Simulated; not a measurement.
# Cl on the Pt(100) surface

Cl atoms on one face of a Pt(100) slab of four planes, one for every nine atoms of the outermost plane. The atoms were relaxed with PBE. Deeper planes are drawn paler.

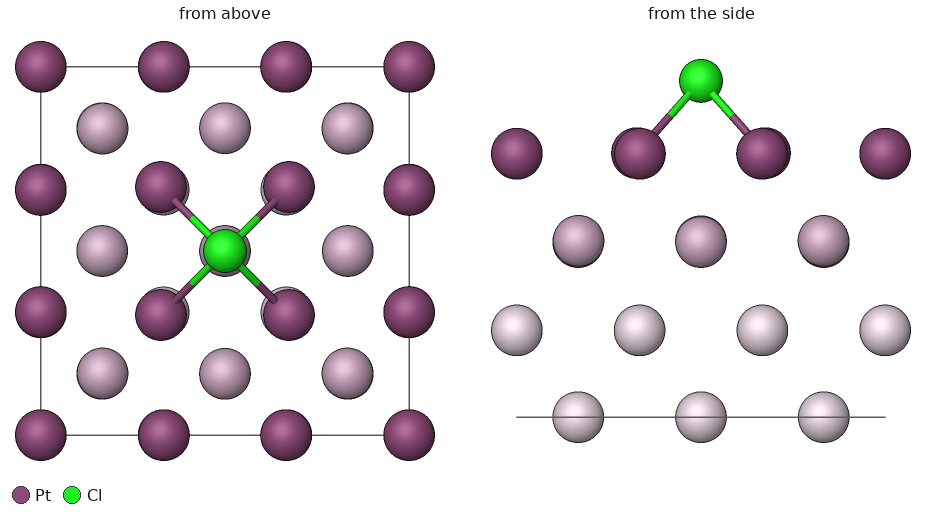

Each Cl sits in a hollow between four atoms, 1.64 Å above the outermost plane of Pt, with Cl–Pt distances of 2.61 Å. Whether another site would be lower in energy isn't told by this run.

Run time: 19 min on 4 threads of Arm Neoverse V1, shared host (relaxation of atoms, PBE, Pt36Cl, 37 atoms, k-mesh 4×4×1, cutoff 420 eV).
